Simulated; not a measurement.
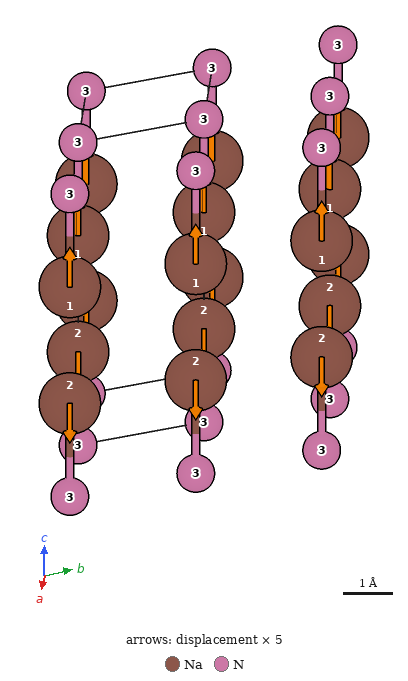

A relaxation of a crystal of Na2N (a generated structure, set up in P6/mmm) (coarse preliminary run). The starting structure is drawn; orange arrows show the displacements (the part carried along by the change of the cell is left out), magnified 5 times.

Style: ball-and-stick. Shown: the cell of the calculation, repeated 2 × 2 × 1 with one cell outlined, from a free direction.

Level of theory: DFT PBE, scalar-relativistic, plane waves, PAW. Settings: plane-wave cutoff 420 eV; k-point mesh 6 × 6 × 4; occupations gaussian; smearing width 0.1 eV; collinear spin; cell and atoms relaxed; force threshold 0.04 eV/Å; at most 70 steps.

> Atoms of which element are displaced furthest, and by how much?

Sodium: up to 0.18 Å, against 0.00 Å for nitrogen.

> What did the optimiser do to the structure, and how much energy did it gain?

The largest moves relative to the cell, 0.18 Å, are those of Na1 and Na2. Na1 goes along +c. N stays in place. The volume changes by +110.6 %, with a = b 2.916 → 3.883 Å (+33.2 %), c 6.730 → 7.992 Å (+18.8 %). Some distances before and after: Na1–Na1 2.916 → 3.883 Å, Na1–Na2 2.593 → 3.442 Å, Na1–N3 2.068 → 2.275 Å. The space group stays P6/mmm (No. 191). After 9 accepted moves (12 points after the start) the energy has fallen by 369 meV per atom. Largest force component: 0.0077 eV/Å at the start, 0.0028 eV/Å at the end. The pressure goes from 10.77 to 0.04 GPa. The SCF was repeated 3 times at an unchanged geometry on a basis and grid sized afresh for the cell, which shifted the energy by 45.6 meV per atom at most. The run may lie on a higher electronic state than the lowest, so the end point isn't shown to be the ground-state structure.

Time and hardware: the PBE cell relaxation behind this (3 atoms in its input) needed 1.7 min on one thread of Arm Neoverse N1, with a peak memory of 0.44 GiB. The command was `dft run input.yaml --threads 1 --pin off --max-ram 2560MiB --backend cpu --events-out ev --progress --plain --runs-dir out`. The host was shared, and the program was a development build.
